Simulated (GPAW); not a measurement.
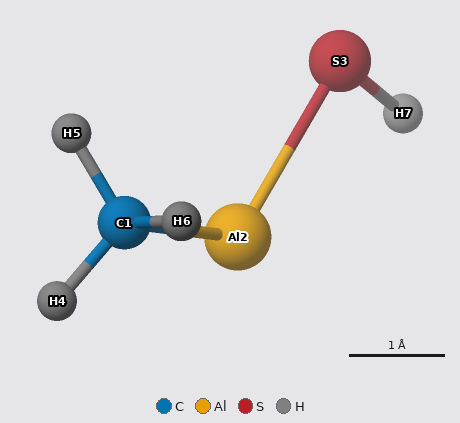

Fig. 1: The input geometry (ball-and-stick view, seen at a tilt; atoms are numbered from 1 in the order of the input). Sticks mark near contacts.

Property calculation of CH4AlS

- system: CH4AlS, multiplicity 2
- method: PBE/dzp, UKS, scalar-relativistic datasets (GPAW 26.7.0)

The geometry comes from this level: PBE0-D4/def2-TZVP.

## Input (molecule.py)
```python
import numpy as np
from ase import Atoms
from ase.units import Debye
from gpaw import GPAW

mol = Atoms(["C", "Al", "S", "H", "H", "H", "H"],
    positions=[[ -1.011400,   0.583000,  -0.368800],
               [  0.014000,  -0.910400,   0.391000],
               [  2.199200,  -0.612300,   0.442400],
               [ -2.033800,   0.306500,  -0.631500],
               [ -0.508000,   0.962400,  -1.263500],
               [ -1.056800,   1.397900,   0.361400],
               [  2.458000,  -1.795100,   1.023300]])
mol.center(vacuum=4.5)
mol.set_initial_magnetic_moments([0.333333, 0.333333, 0.333333, 0.0, 0.0, 0.0, 0.0])

calc = GPAW(mode="lcao",
            basis="dzp",
            h=0.2,
            xc="PBE",
            occupations={"name": "fermi-dirac", "width": 0.02, "fixmagmom": True},
            maxiter=78,
            symmetry="off",
            functional='PBE',
            txt="-")
mol.calc = calc

energy = mol.get_potential_energy()
print(f"Energy                  {energy:.5f} eV")
forces = mol.get_forces()
print("Forces (eV/Ang)")
for symbol, f in zip(mol.symbols, forces):
    print(f'{symbol:2} {f[0]:9.4f} {f[1]:9.4f} {f[2]:9.4f}')
dipole = mol.get_dipole_moment() / Debye
print(f"Dipole = {np.linalg.norm(dipole):.3f} D")
```

Launch command:
```bash
OMP_NUM_THREADS=1 python molecule.py
```

## Log
```
TypeError: GPAW() got an unexpected keyword argument 'functional'
```

## What the run reported

| quantity | value |
| --- | --- |
| outcome | refused by the program |
| hardware | 1 thread of Arm Neoverse V2, 24 GiB of memory available, shared host |

Some settings of this run were drawn to be unusual or wrong (badkey set to functional). The program refused the input.

The GPAW run behind this (7 atoms in its input) lasted 0.52 s of wall time on one thread of Arm Neoverse V2. The machine was shared, so the time is rough.
